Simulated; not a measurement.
Single-point calculation, with input and output: Be

- system: Be (P6₃/mmc, 2 atoms in the cell)
- method: DFT, PBEsol, all-electron LAPW, scalar-relativistic, no spin polarisation

Figures and captions count atoms from 1; the log counts them from 0 in places.

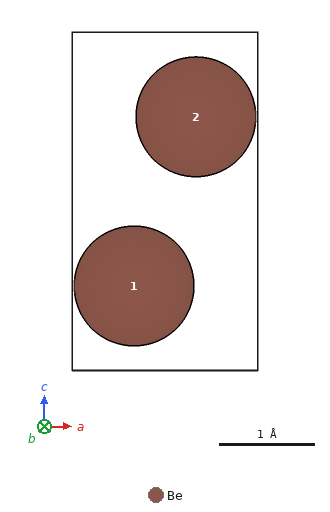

Fig. 1: The structure (spheres-only view of the cell of the calculation, along the b axis; atoms are numbered from 1 in the order of the input).

The input:
```yaml
crystal:
  lattice:
    - [2.2540644395, 0.0, 0.0]
    - [-1.1270322198, 1.9520770664, 0.0]
    - [0.0, 0.0, 3.5608162116]
  atoms:
    - { symbol: Be, position: [0.3333333333, 0.6666666667, 0.25] }
    - { symbol: Be, position: [0.6666666667, 0.3333333333, 0.75] }
kpoints:
  mp_grid: { grid: [25, 25, 14] }
scf:
  occupations: { method: fermi_dirac, width: 0.05 }
hamiltonian:
  xc: pbesol
  pseudopotentials: { kind: all_electron, lapw: { basis_error: 0.0005 } }
output:
  forces: true
  stress: true
  eigenvalues: true
```

Hardware: 1 thread of Arm Neoverse V2, 24 GiB of memory available, shared host.

Launched with:
```bash
dft run input.yaml --threads 1 --pin off --max-ram 3072MiB --backend cpu --events-out ev --progress --plain --runs-dir out
```

The program's output:
```
LAPW: plane waves up to 6.599 Å⁻¹, error target 5.0e-4 eV per atom; small_component_spin mean_spin; Be in spheres of 1.103 Å, 4 of its electrons in bands, Dirac shells [] (how accurate: hamiltonian.pseudopotentials.lapw.basis_error, Limitations)
Engine: dft, aarch64-unknown-linux-gnu
Pseudopotentials: kind: all_electron
Pseudopotential: Be, LAPW, valence charge 4, lapw/all_electron/scalar/gaussian/Be, Koelling and Harmon's equation, gaussian nucleus
Functional definition: PBEsol
  exchange = pbesol_x
  correlation = pbesol_c
Crystal: 2 atoms, lattice volume = 15.668 Å³
Basis set: ecut = 165.91491098639796 eV, 85 PW (Γ), exchange–correlation at level 2
Bands: 8, of which v1, the nominal top of the filled ones, is band 4 counted from 1 (3 counted from 0)
Symmetry: 24 space group operations
Space group: P63/mmc (ITA 194), of the structure as read, at distance tolerance 2.5e-5 Å
k-points: 520 of 8750
Non-local potential: Be, projectors of the file, none
Initial density: superposition of atomic densities (chi_scale 0.1, normalization cell)
Initial wavefunctions: plane waves of lowest kinetic energy (no species holds an atomic orbital)
Functional: x = pbesol(κ = 0.804, μ = 0.12345679012345678), c = pbesol(β = 0.046)
iter 1 solved again at ethr=2.79e-4 eV; its pass at ethr=1.00e-1 eV (dr2=2.23e-2 eV) is discarded
SCF iter   1: F=—  HF=-799.023181 eV  |F-HF|=—  |Δ(HF+E_count)|=         —  Δρ=1.34e-2  dr2=2.24e-2  ethr=2.79e-4  ⟨swp⟩=3.0  Hψ=37505  notcnv=0
preconditioner: auto → none  [metal: Δε(μ)=0.020 eV  Ē_g=12.994 eV  σ=0.050 eV  W_gap=0.10  n_scr=2 (ndim 8)  ℏωp=18.8 eV  f_vac=0.000  D(μ)=0.22/eV (n_scr^D=0)  sad-step TF]
SCF iter   2: F=—  HF=-799.011028 eV  |F-HF|=—  |Δ(HF+E_count)|=   1.22e-2  Δρ=8.62e-3  dr2=9.38e-3  ethr=2.79e-4  ⟨swp⟩=2.0  Hψ=10157  notcnv=0
iter 3 solved again at ethr=7.23e-7 eV; its pass at ethr=1.17e-4 eV (dr2=5.79e-5 eV) is discarded
SCF iter   3: F=—  HF=-799.006937 eV  |F-HF|=—  |Δ(HF+E_count)|=   4.09e-3  Δρ=6.75e-4  dr2=5.77e-5  ethr=7.23e-7  ⟨swp⟩=2.0  Hψ=18984  notcnv=0
SCF iter   4: F=—  HF=-799.006918 eV  |F-HF|=—  |Δ(HF+E_count)|=   1.95e-5  Δρ=1.57e-5  dr2=1.76e-8  ethr=7.21e-7  ⟨swp⟩=2.0  Hψ=10148  notcnv=0
SCF iter   5: F=-799.006918 eV  HF=-799.006918 eV  |F-HF|=6.69e-10  |Δ(HF+E_count)|=   1.95e-8  Δρ=1.05e-6  dr2=1.13e-10  ethr=2.20e-10  ⟨swp⟩=3.4  Hψ=11499  notcnv=0
SCF 1 converged in 5 iterations: F = -799.006918 eV  dr2 = 1.13e-10
```

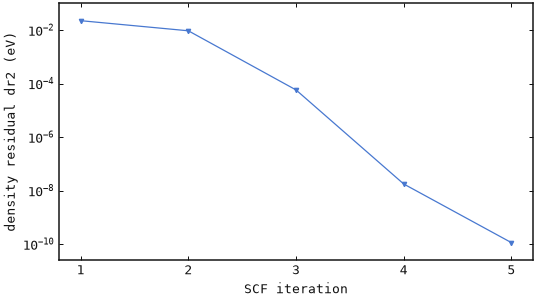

Fig. 2: Convergence of the self-consistent field: density residual dr2 against the SCF iteration. The residual falls at every step.

```
SCF converged after 5 iterations
Free energy (F): -799.006918 eV
Harris-Foulkes:  -799.006918 eV  (|F-HF|=6.69e-10)
Internal energy: -799.005202 eV  (E = F + TS)
E sigma→0 (E₀):  -799.006060 eV
Entropy (-TS):   -0.001716 eV (-0.858 meV/atom)
Fermi energy:    8.799937 eV
--- Per-component energies (eV) ---
  E_band       = -347.419693
  E_kinetic    = 793.335950
  E_xc         = -153.672522
  E_electrostatic = -1438.668630  (all electrons and nuclei)
  E_smearing   = -0.001716  (= −TS)
  E_closure    = 0.000000  (closes the sum)
  E_atoms      = -791.044702  (free atoms, spherical and without spin; not in F)
  Σ components = -799.006918   (vs F -799.006918, Δ=0.00e0)
  Basis errors (estimates in eV, not in F): energy 4.0e-4 per atom: plane waves 3.8e-4 (2.1e-4 summed), levels above the bands 6.0e-91, relativity 2.5e-9, radial functions 1.7e-5, core shells 0.0e0; eigenvalues (radial functions only) 4.9e-6; not estimated: angular momenta, meshes, grids; target (lapw.basis_error) 5.0e-4; muffin-tin radii Be 1.103 Å
--- Forces (eV/Å), atoms counted from 1 ---
  atom   1  Be     0.00000000    -0.00000000     0.00000000
  atom   2  Be    -0.00000000     0.00000000     0.00000000
  max |Σ_I F_I| component: 5.55e-17 eV/Å
--- Stress (GPa, compression-positive) ---
       -0.108981      -0.000000       0.000000
       -0.000000      -0.108981       0.000000
        0.000000       0.000000      -0.110889
  P = ⅓ Tr σ = -0.1096 GPa (-1.096 kbar)
--- Band table (eV; the first three rows and the last of 520) ---
  k-point 0: bands = ["-90.4836", "-90.4537", "-2.6961", "4.1701", "9.7869", "24.8607", "24.8607", "27.7110"]
  k-point 1: bands = ["-90.4832", "-90.4541", "-2.6521", "3.9026", "10.1581", "24.9013", "24.9013", "27.6972"]
  k-point 2: bands = ["-90.4821", "-90.4552", "-2.5201", "3.2526", "11.1180", "25.0210", "25.0210", "27.6502"]
  k-point 519: bands = ["-90.4515", "-90.4515", "7.3899", "7.3899", "9.1982", "9.1982", "15.1356", "15.1356"]
```

Key numbers:

| quantity | value |
| --- | --- |
| outcome | converged |
| space group (tolerance 0.01 Å) | P6₃/mmc (194) |
| electrons in bands (core shells apart) | 8 |
| free energy | −799.0069 eV |
| Fermi energy | 8.800 eV |
| pressure | −0.11 GPa |
| largest force (length of the vector) | under 0.001 eV/Å |
| wall time | 9.6 s |
| peak memory | 0.35 GiB |
